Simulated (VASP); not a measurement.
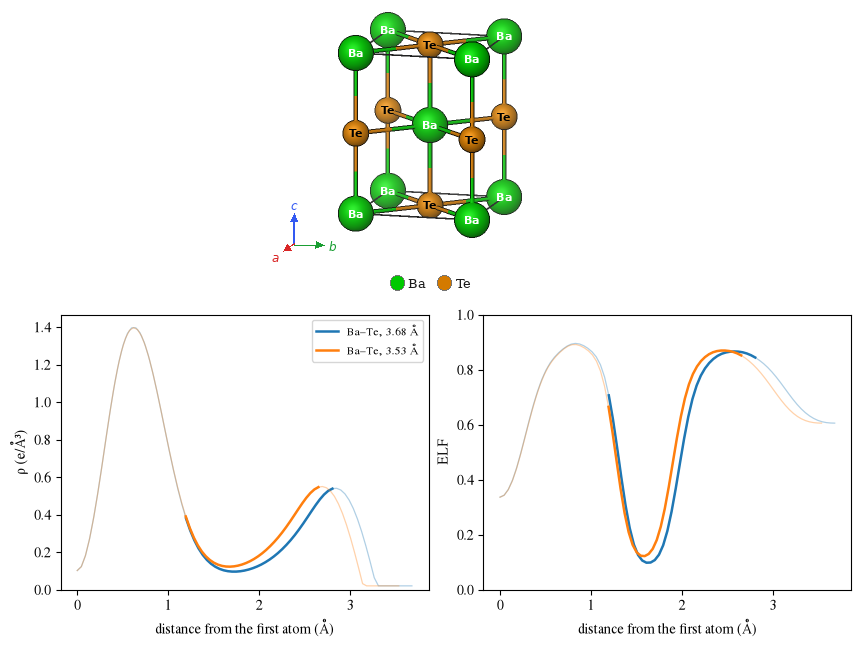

*BaTe. Valence electron density and ELF along straight lines between neighbouring atoms. Thin, pale parts lie inside the atomic spheres. The structure is drawn too.*

Space group I4/mmm; a generated structure, not necessarily the stable one; changed on purpose from its base cell (biaxial xy strain +4.1%).

Computed with Kohn-Sham DFT of a periodic cell, HSE06, VASP PAW PBE potentials, recommended in VASP.

Core electrons are frozen (PAW), and the valence fields are smoothed inside the atomic spheres.

Compare the contacts.

Ba–Te (3.68 Å): ρ at the midpoint is about 0.1 e/Å³; the ELF is about 0.20 at the midpoint and 0.10 at its lowest between the atoms: no shared electron pair shows on this line.
Ba–Te (3.53 Å): ρ is about 0.13 e/Å³ halfway; the ELF is about 0.25 at the midpoint and 0.10 at its lowest between the atoms (no localised pair shows between them).

Time and hardware: the HSE06 single point behind this (2 atoms in its input) took 19 min of wall time on one MPI rank of Intel Xeon Platinum 8488C (Sapphire Rapids). Launch command: `mpirun -np 1 vasp_std > vasp.out`. The host was shared, so the time is rough.
